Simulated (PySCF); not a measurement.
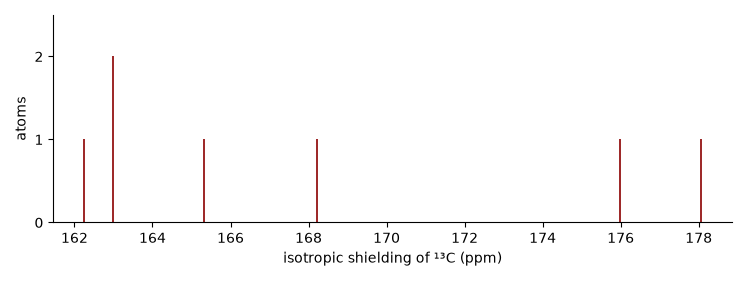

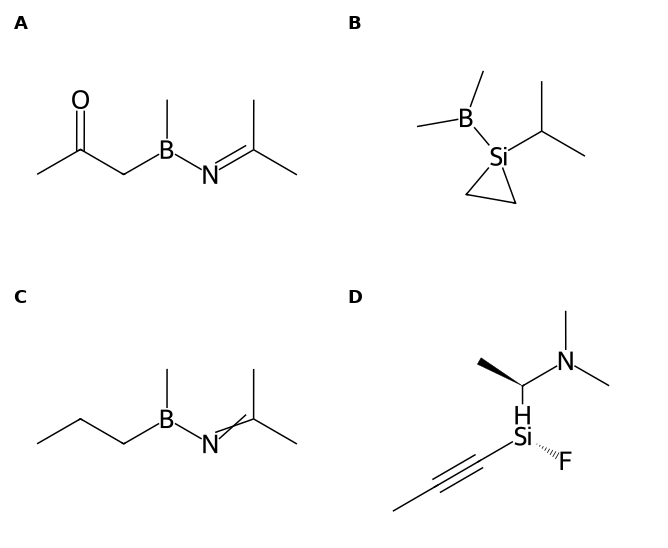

The sticks are computed shieldings of one of the molecules, for one fixed geometry (GFN2-xTB) with near-equal lines merged to their mean. Low shielding means a high chemical shift. Method: GIAO PBE0/pcSseg-1 NMR shielding, non-relativistic, gas phase (PySCF 2.14.0).

**Which molecule gives this pattern?**

B, `CB(C)[Si]1(C(C)C)CC1`. Its 7 C atoms give lines at 162.2, 163.0 (2 atoms), 165.3, 168.2, 176.0, 178.1 ppm.

The geometry is semi-empirical. Around B, Si such bond lengths and angles can be off by a tenth of an ångström or more and by several degrees, and values that hang on the shape move with them.

Cost: 4 timed runs behind this (PBE0/pcSseg-1 NMR shielding; inputs of 24 to 26 atoms) took 1.8 to 2.4 min of wall time each, on one thread of Arm Neoverse N1. The hosts were shared with other jobs, which can slow a run.
